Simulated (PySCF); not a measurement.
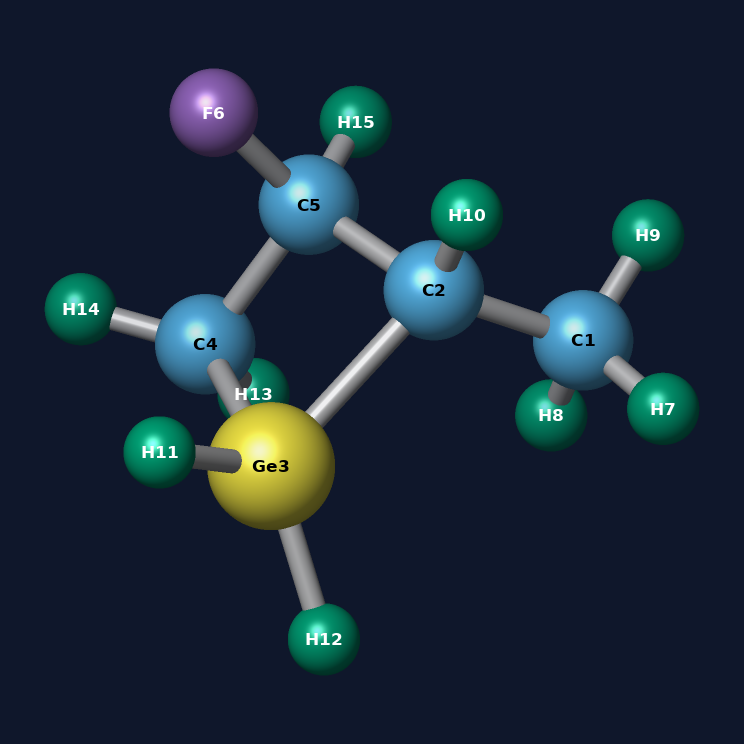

The geometry was computed by an optimisation with GFN2-xTB. No frequency run is at hand to confirm it as a minimum. Properties computed with B3LYP/pcJ-1 (pcSseg-1 on Ge) indirect spin-spin coupling, non-relativistic, gas phase (PySCF 2.14.0). Isotopes: 13C, 19F, 1H.

Give the spin–spin coupling constants of these pairs, with the number of bonds between them: C5/F6, C2/F6, C4/F6, F6/H15, C1/F6, F6/H14, F6/H13, F6/H10.

| pair | bonds apart | J (Hz) |
| --- | --- | --- |
| C5, F6 | 1 | −215.5 |
| C2, F6 | 2 | 24.7 |
| C4, F6 | 2 | 27.1 |
| F6, H15 | 2 | 61.4 |
| C1, F6 | 3 | 9.7 |
| F6, H14 | 3 | 23.4 |
| F6, H13 | 3 | 45.7 |
| F6, H10 | 3 | 25.4 |

Density functionals are unreliable for couplings to fluorine, so those rows may be far off.

The geometry is semi-empirical. Around Ge such bond lengths and angles can be off by a tenth of an ångström or more and by several degrees, and values that hang on the shape move with them.

The PySCF run behind this (15 atoms in its input) took 2.3 min on one thread of Arm Neoverse N1, with a peak memory of 1.1 GiB. The host was shared, so the time is rough.
